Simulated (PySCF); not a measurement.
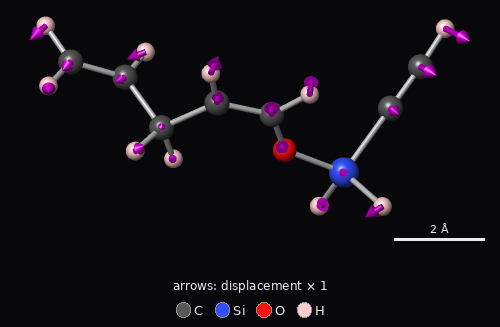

This is a relaxation of C7H10OSi. The starting structure is drawn; purple arrows show the displacements, at their true length. The two geometries are superimposed by the best rigid fit.

A ball-and-stick model, seen at a tilt.

The start comes from GFN2-xTB. Its atoms were then displaced at random by about 0.01 Å.

Computed with PBE0-D3(BJ)/def2-SVP geometry optimisation, gas phase (PySCF 2.14.0, density-fitted response routines). 

Question: Atoms of which element are displaced furthest, and by how much?

Answer: Hydrogen: up to 0.88 Å, against 0.60 Å for carbon.

Question: What did the optimiser do to the structure, and how much energy did it gain?

Answer: After 17 geometry steps the energy has fallen by 0.318 eV. The atom that moves furthest after the best rigid fit is an H atom (0.88 Å). Largest moves by element: H 0.88 Å, C 0.60 Å, O 0.40 Å, Si 0.16 Å. Among the contacts that change: O–Si 1.578 → 1.671 Å, H–Si 1.439 → 1.483 Å, C–Si 1.861 → 1.834 Å, C–H 1.077 → 1.097 Å. Among the angles between lasting bonds that change: Si–O–C 135.2° → 126.6°, O–Si–H 100.4° → 106.0°, H–Si–H 115.9° → 111.3°. The run took 8 min on 1 thread of Arm Neoverse N1, on a shared host.
